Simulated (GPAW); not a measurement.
# Polarising 1T-MnCl2 monolayer with a field along the normal

The dipole of the cell at several fields, atoms fixed. What does the strongest field give, and what length does the slope stand for?

**Method.** GPAW 26.7.0, plane waves (400 eV), PAW setups, PBE, 9×9 mesh, a dipole layer in the vacuum; geometry relaxed without an applied field with GPAW. The cell's area is 11.94 Å², and e/ε0 = 180.95 V Å.

What came out, but for one run:

```
field (V/Å)  dipole (e Å)
       −0.2       −0.0522
       −0.1       −0.0261
      −0.05       −0.0131
       0.05        0.0131
        0.1        0.0261
        0.2        0.0522
        0.3             ?
```

**Question.** What is the dipole at 0.3 V/Å?

A: A line through the 6 points has the slope α = 0.261 e Å per V/Å and the intercept p₀ = 0.0000 e Å (r.m.s. residual 2.8e−05). At 0.3 V/Å it gives p = 0.0000 + 0.261 × 0.3 = 0.0783 e Å; the run gives 0.0783 e Å, so the response stays linear to 0.0 % of the induced part. Dividing by ε0 and the area: α/(ε0 A) = 0.261 × 180.95 / 11.94 = 3.96 Å, against 2.78 Å between the outer nuclei.

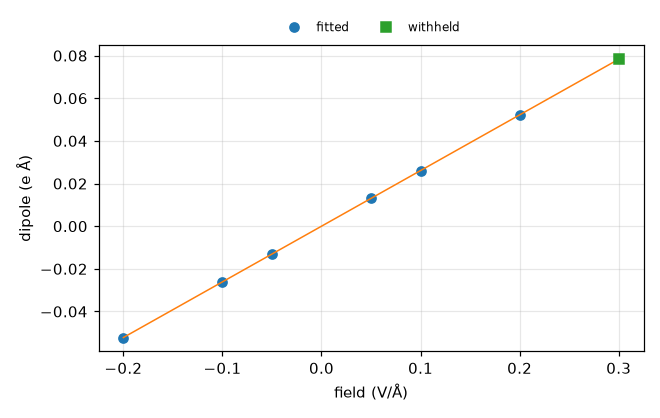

The line and the withheld run.

**Limits.** This is the electronic response alone; ions that move would add to it in polar layers. Spin-polarised runs started from parallel moments; another order may lie lower.

Measured cost of this study's runs, whether or not they are used above (GPAW, PBE, spin-polarised, MnCl2, 3 atoms, k-mesh 9×9), all on 1 thread of Arm Neoverse V1, shared host:

| run | cutoff | runs | wall time |
| --- | --- | --- | --- |
| relaxation | 600 eV | 1 | 18 min |
| whole script | 400 eV | 8 | 59 s to 4.1 min each |

[Logs are printed without paths, hosts, clocks, repeated set-up lines and the standing remarks that a program may print on its own settings, such as how far it seeks lower states.]
